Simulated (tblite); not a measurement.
## Property calculation of C₂H₈B₂OSi (charge −1)

- system: C₂H₈B₂OSi, charge −1, multiplicity 2
- method: GFN1-xTB, R-SCC (tblite 0.8.0)

The geometry is that of the parent species in another charge or spin state. The geometry: force field.

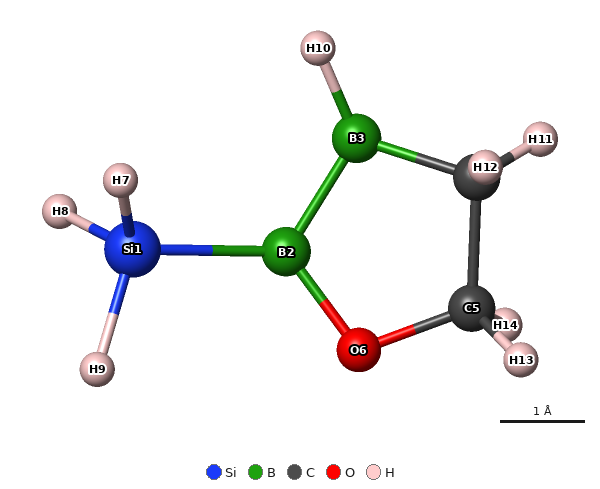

The input geometry (ball-and-stick view, seen at a tilt; atoms are numbered from 1 in the order of the input).

### Input file (script.py)
```python
"""GFN1-xTB solvation energies"""
import json
import numpy as np
from tblite.interface import Calculator

symbols = ["Si", "B", "B", "C", "C", "O", "H", "H", "H", "H", "H", "H", "H", "H"]
numbers = np.array([14, 5, 5, 6, 6, 8, 1, 1, 1, 1, 1, 1, 1, 1])
positions = np.array([  # bohr
    [-2.170161, 0.102612, 4.118469],
    [-0.446920, 0.940517, 1.007035],
    [2.200019, -0.375678, 0.456747],
    [2.190759, -0.829212, -2.432455],
    [-0.093919, 0.870786, -3.357287],
    [-1.811869, 1.457357, -1.348698],
    [-1.881789, -2.494627, 4.733386],
    [-1.192417, 1.787114, 6.149925],
    [-4.954484, 0.763638, 3.812145],
    [3.288690, -1.767650, 1.942072],
    [3.838412, -0.401378, -3.354642],
    [1.576032, -2.844227, -2.726686],
    [-1.223409, 0.022299, -4.937098],
    [0.656680, 2.713269, -4.008676],
])

def energy(solvent=None):
    calc = Calculator("GFN1-xTB", numbers, positions, charge=-1, uhf=1)
    calc.set("verbosity", 0)
    if solvent:
        calc.add("alpb-solvation", solvent)
    return calc.singlepoint()

wfn = energy()
solvents = ["thf", "dmf", "chcl3", "benzene"]
runs = [energy(s) for s in solvents]
print(f"gas phase: E = {wfn.get('energy'):.8f} Eh, dipole {np.linalg.norm(wfn.get('dipole')) * 2.541746:.3f} D")
print("solvent          dG(solv)/kJ/mol   dipole/D")
for s, x in zip(solvents, runs):
    print(f"{s:<14} {(x.get('energy') - wfn.get('energy')) * 2625.4996:12.4f} {np.linalg.norm(x.get('dipole')) * 2.541746:12.3f}")
out = {k: np.asarray(wfn.get(k)).tolist() for k in ("energy", "gradient", "charges", "dipole", "orbital-energies", "orbital-occupations")}
out.update(symbols=symbols, positions=(positions * 0.529177210903).tolist(), state_energies=[float(x.get("energy")) for x in runs], state_dipoles=[float(np.linalg.norm(x.get("dipole"))) for x in runs])
json.dump(out, open("results.json", "w"))
```

Command:
```bash
python script.py
```

### Log
```
gas phase: E = -18.12379469 Eh, dipole 4.839 D
solvent          dG(solv)/kJ/mol   dipole/D
thf               -175.2966        5.058
dmf               -185.9765        5.061
chcl3             -183.1219        5.110
benzene           -172.2633        5.069
```

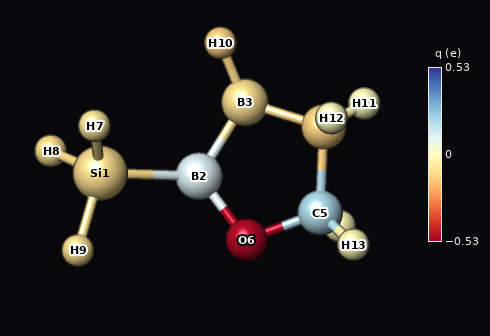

Mulliken charges, as the colour of each atom (ball-and-stick view, seen on its broad side; atoms are numbered from 1 in the order of the input). By element: Si −0.10, B −0.10 to +0.11, C −0.13 to +0.20, O −0.50 and H −0.13 to 0.00 e.

### Summary

```tsv
quantity	value
outcome	converged
total energy	−18.123795 hartree
basis functions	45
largest force	3.504 eV/Å
hardware	1 thread of Intel Xeon @ 2.50GHz (Skylake/Cascade Lake), 189 GiB of memory available, shared host
wall time	0.93 s
peak memory	0.11 GiB
```
